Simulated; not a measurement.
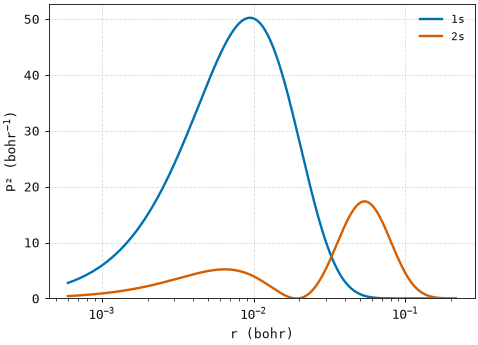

The Po⁸⁰⁺ ion in the configuration [He] 2s2. The calculation used the in-house radial solver at this level: scalar-relativistic Kohn-Sham, r2SCAN, spin-polarised, spherical densities, finite nucleus.

The plot shows the radial probability densities P² of 2s and 1s.

Q: Read the plot.

Answer: 1s: outer maximum at 0.00946 bohr, ⟨r⟩ = 0.0155 bohr, 0 nodes, eigenvalue −103.9 keV; 2s: outer maximum at 0.0539 bohr, ⟨r⟩ = 0.0630 bohr, 1 node, eigenvalue −25.93 keV.

The run behind this needed 0.05 s on one thread (processor not recorded).
